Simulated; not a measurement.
# Phonons of SiBi (built on the sites of a database entry of SnSb) against volume

Does SiBi (built on the sites of a database entry of SnSb) expand much on heating, by its phonons?

Program: an electronic-structure code. Level of theory: DFT PBE+D4, scalar-relativistic, plane waves, PAW. Results are calculated unless marked as measured.

The structure was built from a prototype and need not be the compound's stable phase.

### Step 1. The starting structure

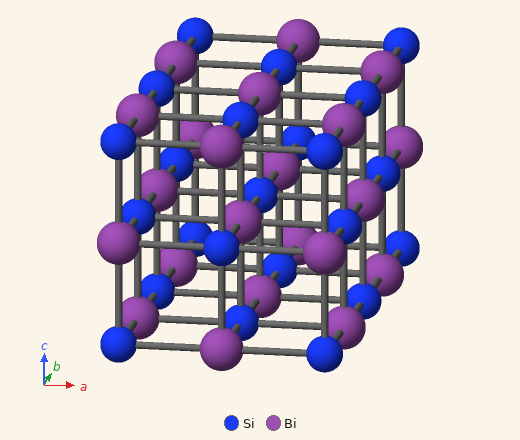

Start, viewed slightly off an axis; silicon blue, bismuth purple. 1×2×1 cells are drawn. This picture shows the conventional cell, with its axes. Some periodic images of atoms are drawn too.

### Step 2. The dispersion

The cell comes from relaxations at this level that are not shown. Stability and thermal properties need the whole zone. Linear response on a 3×3×3 q mesh gives force constants as far as a supercell of that size would.

File input.yaml:

```yaml
crystal:
  lattice:
    - [2.048674519, 1.1828011595, 3.3460871524]
    - [-2.048674519, 1.1828011595, 3.3460871524]
    - [0.0, -2.3656071955, 3.3460854286]
  atoms:
    - { symbol: Si, position: [0.0, 0.0, 0.0] }
    - { symbol: Bi, position: [0.5, 0.5, 0.5] }
kpoints:
  mp_grid: { grid: [12, 12, 12] }
hamiltonian:
  xc: pbe
  dispersion: d4
scf:
  occupations: { method: methfessel_paxton, width: 0.15 }
output:
  eigenvalues: true
phonons:
  method: dfpt
  qmesh: [3, 3, 3]
  temperatures: { t_max: 1000, t_step: 50 }
  qpath:
    path:
      - [[0.0, 0.0, 0.0], [0.5, 0.50006127, 6.128e-05], [0.62501532, 0.62509191, 0.2500766]]
      - [[0.75004596, 0.37513788, 0.37509192], [0.0, 0.0, 0.0], [0.50003064, 0.50009192, 0.50006128], [0.75003064, 0.50012256, 0.25009192], [0.5, 0.50006127, 6.128e-05]]
    npoints: 10
```

Launch:

```
dft run input.yaml --threads 4 --pin off --max-ram 7168MiB --backend cpu --events-out ev --progress --plain --runs-dir out
```

Numbers of over 12 decimals in the logs are rounded to 6 here.

Output:

```text
Engine: dft, x86_64-unknown-linux-gnu
Pseudopotentials: kind: paw
Pseudopotential: Si, paw, valence charge 4, recommended cutoff 420 eV (normal), Si.paw
Pseudopotential: Bi, paw, valence charge 15, recommended cutoff 420 eV (normal), Bi.paw
Functional definition: PBE
  parameter kappa = 0.804
  parameter beta = 0.066725
  exchange = pbe_x(kappa = kappa, mu = beta*pi^2/3)
  correlation = pbe_c(beta = beta)
Crystal: 2 atoms, lattice volume = 48.649 Å³
Basis set: ecut = 420 eV, 941 PW (Γ), exchange–correlation on 60×60×60 points (8 copies of the dense FFT grid, shifted against one another)
Bands: 14, of which v1, the nominal top of the filled ones, is band 10 counted from 1 (9 counted from 0)
Symmetry: 12 space group operations
k-points: 189 of 1728
Non-local potential: Si, projectors of the file, l = 0: 2, l = 1: 2, l = 2: 2
Non-local potential: Bi, projectors of the file, l = 0: 2, l = 1: 2, l = 2: 2, l = 3: 2
PAW form: soft (Blöchl's): semilocal exchange-correlation on the pseudo side does not see the compensation charge
PAW one-centre angular grid: Si, 110 points (default); XC on 64 Gauss nodes
PAW one-centre angular grid: Bi, 590 points (default); XC on 64 Gauss nodes
Initial density: superposition of atomic densities (neutral atoms: chi_scale 0, normalization atom), corrected by the library's trained network
Initial wavefunctions: pseudopotential atomic-orbital guess
Functional: x = pbe(κ = 0.804, μ = 0.219515), c = pbe(β = 0.066725)
SCF iter   1: F=—  HF=-13032.406360 eV  |F-HF|=—  |Δ(HF+E_count)|=         —  Δρ=9.62e-4  dr2=3.84e-4  ethr=1.77e-3  ⟨swp⟩=5.5  Hψ=14928  notcnv=0
preconditioner: auto → Kerker (q_TF=auto, 2.333 Å⁻¹)  [metal: Δε(μ)=0.001 eV  Ē_g=18.696 eV  σ=0.150 eV  W_gap=0.00  n_scr=14 (ndim 8)  ℏωp=23.2 eV  f_vac=0.000  D(μ)=1.05/eV (n_scr^D=8)]
SCF iter   2: F=—  HF=-13032.405686 eV  |F-HF|=—  |Δ(HF+E_count)|=   6.74e-4  S|Δr|=    0.00e0  Δρ=5.34e-4  dr2=1.40e-4  ethr=2.02e-6  ⟨swp⟩=2.3  Hψ=5997  notcnv=0
SCF iter   3: F=—  HF=-13032.405781 eV  |F-HF|=—  |Δ(HF+E_count)|=   9.55e-5  S|Δr|=    0.00e0  Δρ=2.54e-4  dr2=3.03e-5  ethr=7.35e-7  ⟨swp⟩=2.9  Hψ=4427  notcnv=0
SCF iter   4: F=—  HF=-13032.405811 eV  |F-HF|=—  |Δ(HF+E_count)|=   3.00e-5  S|Δr|=    0.00e0  Δρ=6.68e-5  dr2=3.15e-6  ethr=1.60e-7  ⟨swp⟩=2.1  Hψ=3318  notcnv=0
SCF iter   5: F=—  HF=-13032.405812 eV  |F-HF|=—  |Δ(HF+E_count)|=   3.72e-7  S|Δr|=    0.00e0  Δρ=2.00e-5  dr2=2.29e-7  ethr=1.66e-8  ⟨swp⟩=2.0  Hψ=3263  notcnv=0
SCF iter   6: F=—  HF=-13032.405810 eV  |F-HF|=—  |Δ(HF+E_count)|=   1.35e-6  S|Δr|=    0.00e0  Δρ=5.26e-6  dr2=1.47e-8  ethr=1.21e-9  ⟨swp⟩=2.0  Hψ=3460  notcnv=0
SCF iter   7: F=—  HF=-13032.405810 eV  |F-HF|=—  |Δ(HF+E_count)|=   5.34e-9  S|Δr|=    0.00e0  Δρ=1.73e-6  dr2=1.61e-9  ethr=7.75e-11  ⟨swp⟩=2.4  Hψ=4242  notcnv=0
SCF iter   8: F=—  HF=-13032.405810 eV  |F-HF|=—  |Δ(HF+E_count)|=  7.08e-10  S|Δr|=    0.00e0  Δρ=4.68e-7  dr2=1.24e-10  ethr=8.47e-12  ⟨swp⟩=2.7  Hψ=4515  notcnv=0
SCF iter   9: F=—  HF=-13032.405810 eV  |F-HF|=—  |Δ(HF+E_count)|=  6.73e-11  S|Δr|=    0.00e0  Δρ=1.36e-7  dr2=1.04e-11  ethr=1.00e-12  ⟨swp⟩=2.0  Hψ=4412  notcnv=0
SCF iter  10: F=-13032.405810 eV  HF=-13032.405810 eV  |F-HF|=3.64e-12  |Δ(HF+E_count)|=  1.82e-12  S|Δr|=    0.00e0  Δρ=3.63e-9  dr2=4.77e-15  ethr=1.00e-12  ⟨swp⟩=6.5  Hψ=11561  notcnv=0
SCF 1 converged in 10 iterations: F = -13032.405810 eV  dr2 = 4.77e-15
  greatest PAW one-centre occupation: 0.987 electrons in one spin orbital (limit 2), on the Bi atom at site 1 (counted from 0), in its partial waves of l = 2
phonons: the bands overlap, so this run is a metal and interpolates without the dipole-dipole term. If the crystal is really an insulator or semiconductor, its LO-TO splitting is missing
NSCF: frozen V_eff on 189 k-points
WARN: eigensolver did not converge in 18 slots of this pass, the one above among them; of largest residual over every band (k=6): 1 band(s) unlocked (lowest unlocked band 13, counted from 0; max residual 3.98e-3 eV among the unlocked bands, 3.98e-3 eV over every band); of lowest unlocked band (k=0): band 13
NSCF: frozen V_eff on 476 k-points
DFPT response loops at q = (0, 0, 0) (fractional): preconditioner auto → Kerker (q_TF=auto, 2.333 Å⁻¹) (partly filled bands, converged f_vac=0.000); β = 1.00, the filter's whole step (`scf.mixing.beta` (0.50) is not read by the response loops under this deck's `scf.mixing.preconditioner`; to damp them name `kerker` or `kerker_dos`, under which they read `scf.mixing.beta`, and type it under 1.00, their step now; both keys bind the ground state too); Broyden in place of MSR1
NSCF: frozen V_eff on 1872 k-points
DFPT response loops at q = (0, 0, 0.333333) (fractional): mixed as the last ones told, above
NSCF: frozen V_eff on 3456 k-points
DFPT response loops at q = (0, 0.333333, 0.333333) (fractional): mixed as the last ones told, above
NSCF: frozen V_eff on 3456 k-points
DFPT response loops at q = (0, 0.333333, -0.333333) (fractional): mixed as the last ones told, above
NSCF: frozen V_eff on 1872 k-points
DFPT response loops at q = (0.333333, 0.333333, 0.333333) (fractional): mixed as the last ones told, above
NSCF: frozen V_eff on 1872 k-points
DFPT response loops at q = (0.333333, 0.333333, -0.333333) (fractional): mixed as the last ones told, above
SCF converged after 10 iterations
Stability not checked: this state was not tested for a lower state beside it, because cold or Methfessel-Paxton smearing, or corrected tetrahedra, fill the levels in a way that the test cannot read (fill_not_monotonic; see scf.lower_state_search)
Free energy (F): -13032.405810 eV
Harris-Foulkes:  -13032.405810 eV  (|F-HF|=3.64e-12)
Internal energy: -13032.405282 eV  (E = F + TS)
E sigma→0 (E₀):  -13032.405678 eV
Entropy (-TS):   -0.000528 eV (-0.264 meV/atom)
Fermi energy:    10.268246 eV
--- Per-component energies (eV) ---
  E_band       = -80.770197
  E_kinetic    = 341.757885
  E_local      = -1554.733831  (includes V_loc(G=0)·N_el)
  E_nonlocal   = 586.340670
  E_hartree    = 512.655907
  E_xc         = -206.062664
  E_vxc        = -190.547502  (∫ρ·V_xc dr)
  E_paw        = -11176.114748  (= ΣΔE_a)
  E_vpaw       = -288.898808  (= ΣTr[D̂ρ^β])
  E_aug_tail   = -0.000428  (compensation charges beyond the density's cutoff)
  E_ewald      = -1535.313975
  E_disp       = -0.934100  (pairwise vdW)
  E_smearing   = -0.000528  (= −TS)
  E_closure    = 0.000000  (closes the sum)
  Σ components = -13032.405810   (vs F -13032.405810, Δ=0.00e0)
--- Band table (eV; the first three rows and the last of 189) ---
  k-point 0: bands = [... 6 lower, 7.5457, 9.5580, 9.5605, 9.5605, 15.1710, 15.1710, 15.1718, 15.7061]
  k-point 1: bands = [... 6 lower, 6.9008, 9.5653, 9.5674, 9.9856, 14.6476, 14.6481, 14.7446, 15.7133]
  k-point 2: bands = [... 6 lower, 5.6822, 9.5977, 9.5997, 10.5581, 13.6940, 13.6941, 13.9898, 15.8921]
  k-point 188: bands = [... 6 lower, 1.6960, 10.3500, 10.3500, 10.8422, 10.8422, 11.4971, 11.6983, 19.5913]
--- Phonons (Γ-DFPT): 4 representative perturbations + reference (Σ response iterations 12) ---
  ASR residual: 3.207e-6 → 0.000e0 eV/Å²; symmetrization residual: 3.522e-5 eV/Å²
  pairwise dispersion correction: d4 (s6 = 1.0, s8 = 0.95948085, s9 = 1.0, a1 = 0.38574991, a2_bohr = 4.80688534), with the weights of each atom's references fixed at the reference crystal's, and the forces and stress that the weights' published response gives there kept as a pressure on the atom's counted neighbours (hamiltonian.dispersion)
  ASR residual per site (eV/Å²): 1.70e-6 3.21e-6
  Γ frequencies (cm⁻¹): 0.00 0.00 0.00 142.72 142.91 142.91
--- Phonons (arbitrary-q DFPT): 6 irreducible q on the 3×3×3 mesh ---
  q = [0.0000, 0.0000, 0.0000] (star 1, of the zone-centre solve; hermiticity 1.89e-5, symmetrization 9.47e-6): -0.00 -0.00 0.00 142.72 142.91 142.91
  q = [0.0000, 0.0000, 0.3333] (star 6, 6 solved perturbations on 936 of 1728 k-point pairs; hermiticity 8.98e-7, symmetrization 1.97e-11): 67.68 67.69 86.21 198.27 198.31 238.89
  q = [0.0000, 0.3333, 0.3333] (star 6, 4 solved perturbations in 5328 linear systems a pass and spin channel, the states on 1728 of 1728 k-point pairs; hermiticity 7.77e-4, symmetrization 3.88e-4): 30.31 30.32 80.91 129.99 130.10 221.23
  q = [0.0000, 0.3333, -0.3333] (star 6, 4 solved perturbations in 5208 linear systems a pass and spin channel, the states on 1728 of 1728 k-point pairs; hermiticity 5.78e-4, symmetrization 2.89e-4): 48.54 72.28 82.20 174.58 201.89 221.07
  q = [0.3333, 0.3333, 0.3333] (star 2, 4 solved perturbations in 2600 linear systems a pass and spin channel, the states on 936 of 1728 k-point pairs; hermiticity 6.44e-4, symmetrization 3.22e-4): 67.65 67.65 86.19 198.21 198.21 238.87
  q = [0.3333, 0.3333, -0.3333] (star 6, 6 solved perturbations on 936 of 1728 k-point pairs; hermiticity 7.91e-7, symmetrization 1.84e-11): 48.54 72.27 82.19 174.58 201.88 221.10
  sum rule: each row above includes the acoustic sum rule's correction from the zone centre's row sums; it moved no ω² by more than (0.13 cm⁻¹)²
  mesh force constants: q→R imaginary residual 1.22e-16; ASR residual 3.207e-6 → 0.000e0 eV/Å²; symmetrization residual 2.665e-15 eV/Å²
  interpolated dispersion: 62 rows × 6 modes
  density of states and harmonic sums: on the 18×18×18 q-mesh, interpolated from the force constants of a 3×3×3 supercell (no non-analytic term)
  largest difference from the sums on the solved wave vectors: F 2.14e-2 eV, S 2.71e-5 and C_V 5.63e-6 eV/K
  zero-point energy: 0.047469 eV/cell   skipped modes (ω ≤ 0): 34, of them read as no rigid motion or as one in doubt: 31 (4.527e-2 modes/cell left out, lowest -20.37 cm⁻¹)   left out of the sums: 7.63e-3 of the cell's modes: C_V's classical limit lies that fraction below 3 k_B per atom; for a crystal, a wire or a layer, F and S can be off by more, and a phonons.interpolated_qmesh denser along its periods is the remedy for the sampling
```

The job ended after 4.4 min (4 threads of Intel Xeon 6975P-C (Granite Rapids), shared host; peak memory 3 GiB).

In the SCF lines HF is the Harris–Foulkes energy and dr2 the Hartree energy of the density residual, in eV; the loop may stop once dr2 is under the threshold and the program's other checks hold. Hψ counts applications of the Hamiltonian.

Numbers from this step:

| Property | Result |
| --- | --- |
| volume per atom | 24.32 Å³ |
| gap on the k-mesh | 0 eV |
| sum-rule residual before enforcement | 3.21e-6 eV/Å² |
| lowest frequency on the path | -20.43 cm⁻¹ |
| point group | -3m |
| highest frequency on the path or at a solved wavevector | 265 cm⁻¹ |
| highest optical mode at the zone centre (no LO-TO term) | 142.9 cm⁻¹ |
| lowest optical zone-centre mode | 142.7 cm⁻¹ |
| lowest mode on the q mesh (acoustic modes at Γ apart) | 30.31 cm⁻¹ |

Frequencies (cm⁻¹) solved at each irreducible wavevector; negative means imaginary. Frequencies by wavevector, by row:

```
q in reciprocal lattice units  star  mode 1  mode 2  mode 3  mode 4  mode 5  mode 6
                        0 0 0     1       0       0       0   142.7   142.9   142.9
                   0 0 0.3333     6    67.7    67.7    86.2   198.3   198.3   238.9
              0 0.3333 0.3333     6    30.3    30.3    80.9     130   130.1   221.2
             0 0.3333 -0.3333     6    48.5    72.3    82.2   174.6   201.9   221.1
         0.3333 0.3333 0.3333     2    67.7    67.7    86.2   198.2   198.2   238.9
        0.3333 0.3333 -0.3333     6    48.5    72.3    82.2   174.6   201.9   221.1
```

Symmetry leaves 6 wavevectors to solve. The lowest mode among them, the acoustic zeros apart, lies at q = (0, 0.333, 0.333) and is real, 30.3 cm⁻¹. Between them the interpolated path dips to 20i cm⁻¹.

### Step 3. Relaxing at another volume, volume ratio 0.97

The volume is scaled by 0.97 and held, while shape and atoms relax as far as symmetry allows. The modes can then be followed against volume.

input.yaml, the sections that differ from step 2:

```yaml
crystal:
  lattice:
    - [2.0279794221, 1.1708528561, 3.3122859813]
    - [-2.0279794221, 1.1708528561, 3.3122859813]
    - [0.0, -2.3417105396, 3.3122842749]
  atoms:
    - { symbol: Si, position: [0.0, 0.0, 0.0] }
    - { symbol: Bi, position: [0.5, 0.5, 0.5] }
output:
  forces: true
  stress: true
  eigenvalues: true
relax:
  adjacent_minimum: "off"
  f_tol: 0.001
  max_steps: 60
  cell: { stress_tol: 0.01, fix: [volume] }
# kpoints, hamiltonian, scf: as in step 2
# phonons: removed
```

Output:

```text
[...]
Crystal: 2 atoms, lattice volume = 47.190 Å³
Basis set: ecut = 420 eV, 941 PW (Γ), exchange–correlation on 60×60×60 points (8 copies of the dense FFT grid, shifted against one another)
Bands: 14, of which v1, the nominal top of the filled ones, is band 10 counted from 1 (9 counted from 0)
Symmetry: 12 space group operations
[...]
k-points: 189 of 1728
[...]
--- Relaxed structure (1 steps of the walk, 1 accepted, 1 SCFs on fresh bases) ---
  F+E_penalty+E_count = -13032.39587568 eV   max|allowed force component| = 3.353e-29 eV/Å   (the final SCF, on the basis selected at the relaxed cell)
  cell:  # Å, volume = 47.1895 Å³
    - [2.027979, 1.170853, 3.312286]
    - [-2.027979, 1.170853, 3.312286]
    - [0.0, -2.341711, 3.312284]
  atoms:
    - { symbol: Si, position: [0.0, 0.0, 0.0] }
    - { symbol: Bi, position: [0.500000, 0.500000, 0.5] }
[key lines of the parts left out:]
SCF converged after 6 iterations
Free energy (F): -13032.395876 eV
Fermi energy:    10.734278 eV
P = ⅓ Tr σ = 2.2381 GPa (22.381 kbar)
```

It took 3.1 s on 4 threads; peak memory 0.49 GiB.

Little changed from the start: no atom moved by 0.005 Å and no cell edge by 0.1 %.

This step gave:

```yaml
pressure: 2.238 GPa
volume_per_atom: 23.59 Å³
```

### Step 4. Phonons at the other volume, volume ratio 0.97

The phonons are repeated at this volume on the same k and q meshes.

input.yaml, the sections that differ from step 3:

```yaml
output:
  eigenvalues: true
phonons:
  method: dfpt
  qmesh: [3, 3, 3]
  temperatures: { t_max: 1000, t_step: 50 }
  qpath:
    path:
      - [[0.0, 0.0, 0.0], [0.5, 0.50006127, 6.128e-05], [0.62501532, 0.62509191, 0.2500766]]
      - [[0.75004596, 0.37513788, 0.37509192], [0.0, 0.0, 0.0], [0.50003064, 0.50009192, 0.50006128], [0.75003064, 0.50012256, 0.25009192], [0.5, 0.50006127, 6.128e-05]]
    npoints: 10
# crystal, kpoints, hamiltonian, scf: as in step 3
# relax: removed
```

Output:

```text
[...]
Crystal: 2 atoms, lattice volume = 47.190 Å³
Basis set: ecut = 420 eV, 941 PW (Γ), exchange–correlation on 60×60×60 points (8 copies of the dense FFT grid, shifted against one another)
Bands: 14, of which v1, the nominal top of the filled ones, is band 10 counted from 1 (9 counted from 0)
Symmetry: 12 space group operations
k-points: 189 of 1728
[...]
SCF iter   1: F=—  HF=-13032.396380 eV  |F-HF|=—  |Δ(HF+E_count)|=         —  Δρ=1.00e-3  dr2=4.11e-4  ethr=1.77e-3  ⟨swp⟩=5.5  Hψ=14872  notcnv=0
[...]
SCF iter   9: F=-13032.395876 eV  HF=-13032.395876 eV  |F-HF|=1.27e-11  |Δ(HF+E_count)|=  4.55e-11  S|Δr|=    0.00e0  Δρ=1.18e-7  dr2=7.26e-12  ethr=1.00e-12  ⟨swp⟩=5.1  Hψ=12927  notcnv=0
SCF 1 converged in 9 iterations: F = -13032.395876 eV  dr2 = 7.26e-12
[...]
NSCF: frozen V_eff on 189 k-points
[...]
SCF converged after 9 iterations
[...]
Free energy (F): -13032.395876 eV
[...]
Internal energy: -13032.395082 eV  (E = F + TS)
E sigma→0 (E₀):  -13032.395677 eV
Entropy (-TS):   -0.000794 eV (-0.397 meV/atom)
Fermi energy:    10.734279 eV
[...]
--- Band table (eV; the first three rows and the last of 189) ---
  k-point 0: bands = [... 6 lower, 8.2411, 9.9936, 9.9962, 9.9962, 15.7586, 15.7586, 15.7594, 16.1516]
  k-point 1: bands = [... 6 lower, 7.5034, 10.0003, 10.0025, 10.5008, 15.2042, 15.2047, 15.2935, 16.1846]
  k-point 2: bands = [... 6 lower, 6.1935, 10.0314, 10.0334, 11.1216, 14.2171, 14.2172, 14.5277, 16.3743]
  k-point 188: bands = [... 6 lower, 1.9912, 10.7880, 10.7880, 11.2985, 11.2985, 12.0511, 12.2100, 20.0859]
[...]
ASR residual: 2.412e-4 → 0.000e0 eV/Å²; symmetrization residual: 3.612e-5 eV/Å²
[...]
ASR residual per site (eV/Å²): 4.15e-5 2.41e-4
  Γ frequencies (cm⁻¹): 0.00 0.00 0.00 159.14 159.32 159.32
--- Phonons (arbitrary-q DFPT): 6 irreducible q on the 3×3×3 mesh ---
[...]
interpolated dispersion: 62 rows × 6 modes
[...]
```

It took 3.7 min on 4 threads; peak memory 2.9 GiB; 14 min of CPU time.

Numbers from this step:

```yaml
sum_rule_residual_before_enforcement: 2.41e-4 eV/Å²
lowest_frequency_on_the_path: -20.69 cm⁻¹
highest_frequency_on_the_path_or_at_a_solved_wavevector: 277.6 cm⁻¹
highest_optical_mode_at_the_zone_centre_no_lo_to_term: 159.3 cm⁻¹
lowest_optical_zone_centre_mode: 159.1 cm⁻¹
lowest_mode_on_the_q_mesh_acoustic_modes_at_gamma_apart: 29.81 cm⁻¹
```

Frequencies (cm⁻¹) solved at each irreducible wavevector; negative means imaginary. Frequencies by wavevector, by row:

```
q in reciprocal lattice units  star  mode 1  mode 2  mode 3  mode 4  mode 5  mode 6
                        0 0 0     1       0       0       0   159.1   159.3   159.3
                   0 0 0.3333     6    72.1    72.1      91   211.2   211.3   251.8
              0 0.3333 0.3333     6    29.8    29.8    84.4   148.8   148.9     234
             0 0.3333 -0.3333     6      49      76    86.5   192.8     215   233.9
         0.3333 0.3333 0.3333     2    72.1    72.1    90.9   211.2   211.2   251.8
        0.3333 0.3333 -0.3333     6    48.9      76    86.5   192.8     215     234
```

The highest optical mode at the zone centre (no LO-TO term) is 159.3 cm⁻¹, +16.4 cm⁻¹ against the base run.

### Step 5. Relaxing at another volume, volume ratio 1.03

The volume is scaled by 1.03 and held, while shape and atoms relax as far as symmetry allows. The modes can then be followed against volume.

input.yaml, the sections that differ from step 4:

```yaml
crystal:
  lattice:
    - [2.0689597444, 1.1945128237, 3.3792188829]
    - [-2.0689597444, 1.1945128237, 3.3792188829]
    - [0.0, -2.3890305723, 3.379217142]
  atoms:
    - { symbol: Si, position: [0.0, 0.0, 0.0] }
    - { symbol: Bi, position: [0.5, 0.5, 0.5] }
output:
  forces: true
  stress: true
  eigenvalues: true
relax:
  adjacent_minimum: "off"
  f_tol: 0.001
  max_steps: 60
  cell: { stress_tol: 0.01, fix: [volume] }
# kpoints, hamiltonian, scf: as in step 4
# phonons: removed
```

Output:

```text
[...]
Crystal: 2 atoms, lattice volume = 50.108 Å³
Basis set: ecut = 420 eV, 941 PW (Γ), exchange–correlation on 60×60×60 points (8 copies of the dense FFT grid, shifted against one another)
Bands: 14, of which v1, the nominal top of the filled ones, is band 10 counted from 1 (9 counted from 0)
Symmetry: 12 space group operations
[...]
k-points: 189 of 1728
[...]
k-point 188: bands = [... 6 lower, 1.4158, 9.9358, 9.9358, 10.4125, 10.4125, 10.9772, 11.2112, 19.1223]
--- Relaxed structure (1 steps of the walk, 1 accepted, 1 SCFs on fresh bases) ---
[...]
cell:  # Å, volume = 50.1084 Å³
    - [2.068960, 1.194513, 3.379219]
    - [-2.068960, 1.194513, 3.379219]
    - [0.0, -2.389031, 3.379217]
  atoms:
    - { symbol: Si, position: [0.0, 0.0, 0.0] }
    - { symbol: Bi, position: [0.500000, 0.500000, 0.5] }
[key lines of the parts left out:]
SCF converged after 6 iterations
Free energy (F): -13032.396974 eV
Fermi energy:    9.829393 eV
P = ⅓ Tr σ = -1.8901 GPa (-18.901 kbar)
```

It took 2.8 s on 4 threads; peak memory 0.5 GiB; 9.4 s of CPU time.

Little changed from the start: no atom moved by 0.005 Å and no cell edge by 0.1 %.

Numbers from this step:

```
pressure        : -1.890 GPa
volume per atom : 25.05 Å³
```

(Part 1 of 2 ends here.)

[Logs are printed without paths, hosts, clocks, repeated set-up lines and the standing remarks that a program may print on its own settings, such as how far it seeks lower states.]

[Hosts, paths, dates, database ids (printed as entryN), source tags and the programs' standing remarks are cut or masked in the printed files.]
